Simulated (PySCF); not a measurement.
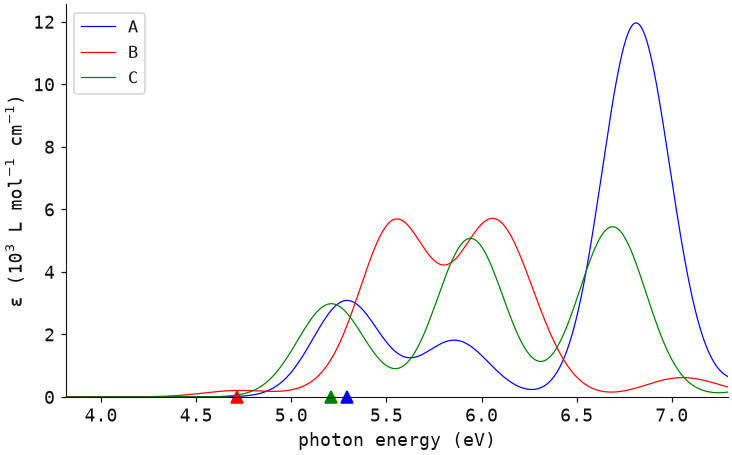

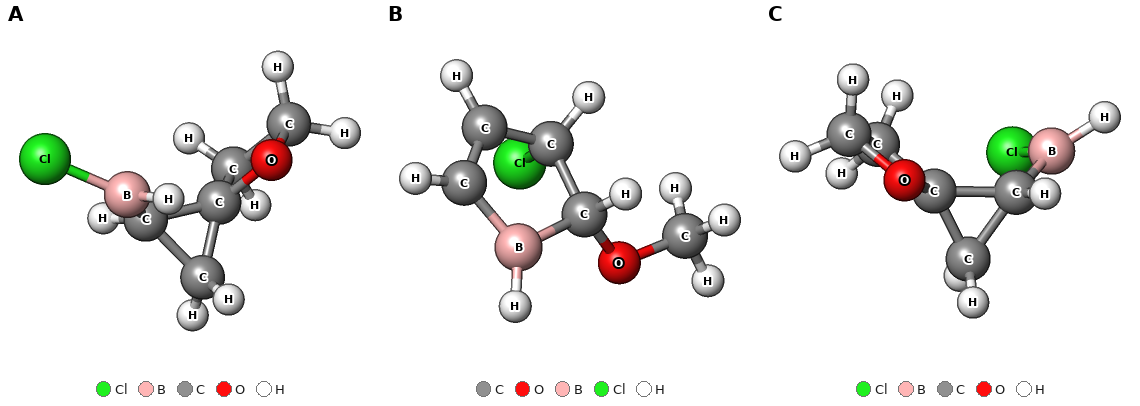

Related molecules: A is C₅H₈BClO, SMILES ClB[C@@H]1C[C@@]12CCO2; B is C₅H₈BClO, SMILES CO[C@@H]1BC=C[C@@H]1Cl; C is C₅H₈BClO, SMILES ClB[C@@H]1C[C@]12CCO2. Vertical TDDFT absorption, ωB97X-D/def2-SVPD with PySCF 2.14.0, at a GFN2-xTB geometry (no frequency check); Gaussians of 1/e half-width 0.25 eV, triangles mark S1, and the range ends where the computed states of one molecule run out.

> How does the lowest singlet move?

A: 5.29 eV (f = 0.047, mainly HOMO → LUMO (86 %)); B: 4.71 eV (f = 0.003, mainly HOMO → LUMO (75 %)); C: 5.21 eV (f = 0.046, mainly HOMO → LUMO (80 %)). From A to B it shifts 0.58 eV to the red. From A to C it shifts 0.08 eV to the red.

> And the brightest state of each within the range drawn?

A: S3 at 6.81 eV, f = 0.18; B: S3 at 5.53 eV, f = 0.08; C: S3 at 6.69 eV, f = 0.08.

Caveats, for all or some of the runs: core orbitals are frozen in the response; one conformer of a flexible molecule; the tight-binding geometry is rougher than a DFT one and adds to the error.

Timing: 3 timed runs behind this (TDDFT wB97X-D/def2-SVPD; inputs of 16 atoms) took 99 s to 1.9 min of wall time each, on one thread of Arm Neoverse N1. The hosts were shared, so the times are rough.
